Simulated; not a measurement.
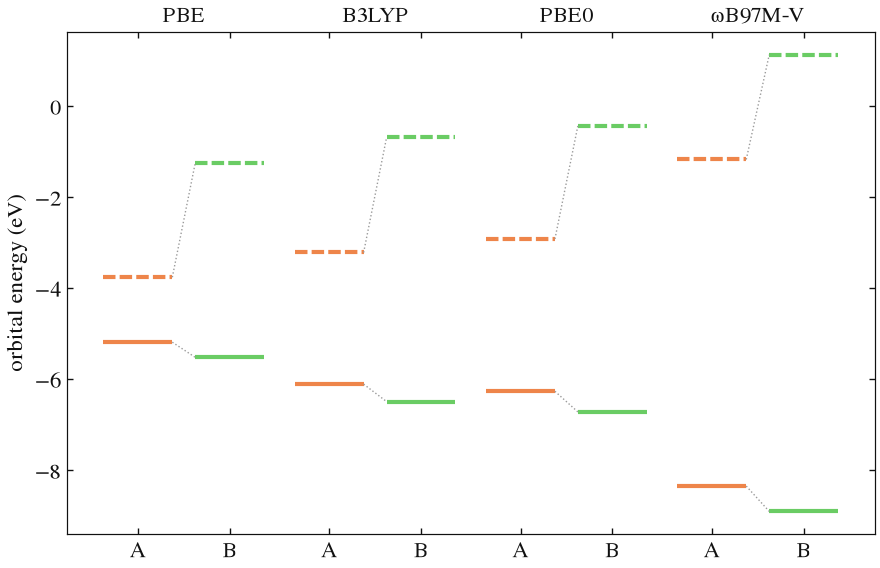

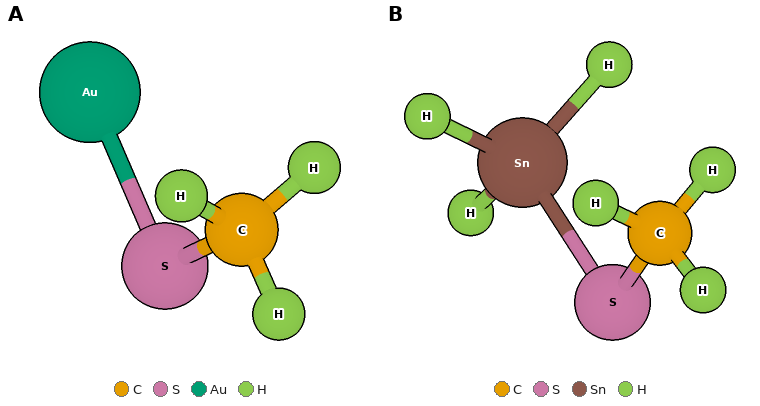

One change: A, CH₃AuS (SMILES C[S][Au]), becomes B, CH₆SSn (SMILES C[S][SnH3]). Au on S is replaced by SnH₃. HOMO (solid) and LUMO (dashed) computed in def2-TZVPP at PBE0-D4/def2-TZVP geometries, both minima by their frequencies, gas phase. Empty levels above zero depend strongly on the basis.

Q: What does the change do to HOMO and LUMO?

A: PBE: the HOMO falls by 0.33 eV, the LUMO rises by 2.51 eV, and the separation goes from 1.43 to 4.27 eV. B3LYP: the HOMO falls by 0.38 eV, the LUMO rises by 2.53 eV, and the separation goes from 2.89 to 5.80 eV. PBE0: the HOMO falls by 0.45 eV, the LUMO rises by 2.49 eV, and the separation goes from 3.35 to 6.29 eV. ωB97M-V: the HOMO falls by 0.56 eV, the LUMO rises by 2.30 eV, and the separation goes from 7.18 to 10.03 eV.

Q: Do the functionals agree on the effect?

A: They agree on the direction for both levels; the HOMO shift lies between −0.56 and −0.33 eV and the LUMO shift between 2.30 and 2.53 eV, while the separations themselves differ by up to 5.8 eV between functionals.

Caveats: core potentials past krypton; spin-orbit coupling is left out, and with Sn and Au it can shift these values.
